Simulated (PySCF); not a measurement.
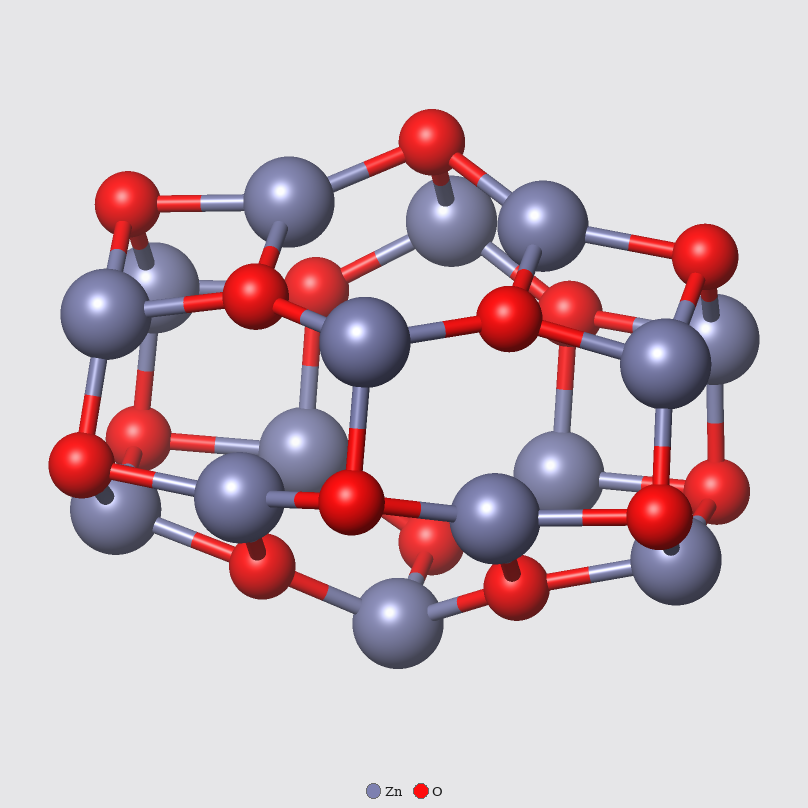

Computed geometry: GFN2-xTB optimisation. No frequency run is at hand to confirm it as a minimum. Properties computed with PBE/def2-SVP, gas phase (PySCF 2.14.0). Excitations: vertical, linear response.

> Give the mean static polarisability at this level.

295.8 bohr³.

> What is the HOMO energy (Kohn–Sham orbital)?

−5.30 eV.

> Estimate the lowest vertical singlet excitation.

2.36 eV.

> Estimate the dipole moment.

0.08 D.

The geometry is semi-empirical. Around Zn such bond lengths and angles can be off by a tenth of an ångström or more and by several degrees, and values that hang on the shape move with them.

The TDDFT PBE/def2-SVP run behind this (30 atoms in its input) took 92 s of wall time on 4 threads of Arm Neoverse V1, with a peak memory of 3 GiB. The host was shared, so the time is rough.
